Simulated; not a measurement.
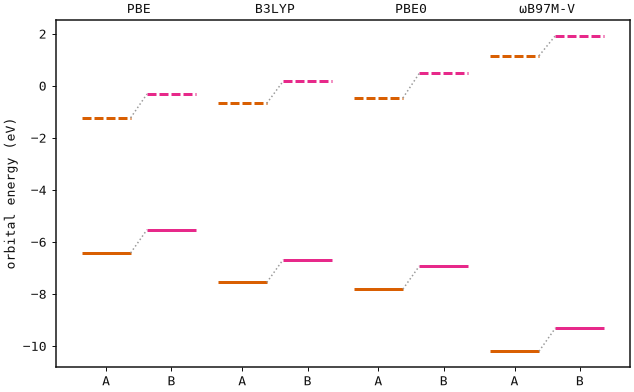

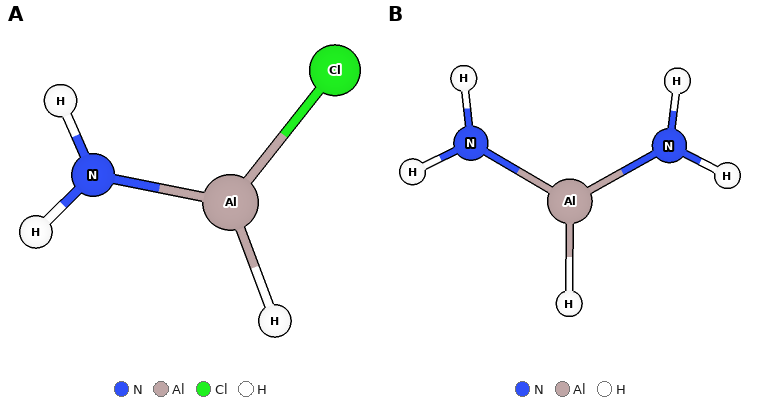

One change: A, AlNH₃Cl (SMILES [NH2][AlH][Cl]), becomes B, AlN₂H₅ (SMILES [NH2][AlH][NH2]). Cl on Al is replaced by NH₂. HOMO (solid) and LUMO (dashed) computed in def2-TZVPP at PBE0-D4/def2-TZVP geometries, both minima by their frequencies, gas phase. Empty levels above zero depend strongly on the basis.

> What does the change do to HOMO and LUMO?

PBE: the HOMO rises by 0.89 eV, the LUMO rises by 0.91 eV, and the separation goes from 5.19 to 5.22 eV. B3LYP: the HOMO rises by 0.88 eV, the LUMO rises by 0.85 eV, and the separation goes from 6.88 to 6.85 eV. PBE0: the HOMO rises by 0.88 eV, the LUMO rises by 0.95 eV, and the separation goes from 7.34 to 7.41 eV. ωB97M-V: the HOMO rises by 0.89 eV, the LUMO rises by 0.77 eV, and the separation goes from 11.35 to 11.24 eV.

> Do the functionals agree on the effect?

They agree on the direction for both levels; the HOMO shift lies between 0.88 and 0.89 eV and the LUMO shift between 0.77 and 0.95 eV, while the separations themselves differ by up to 6.2 eV between functionals.
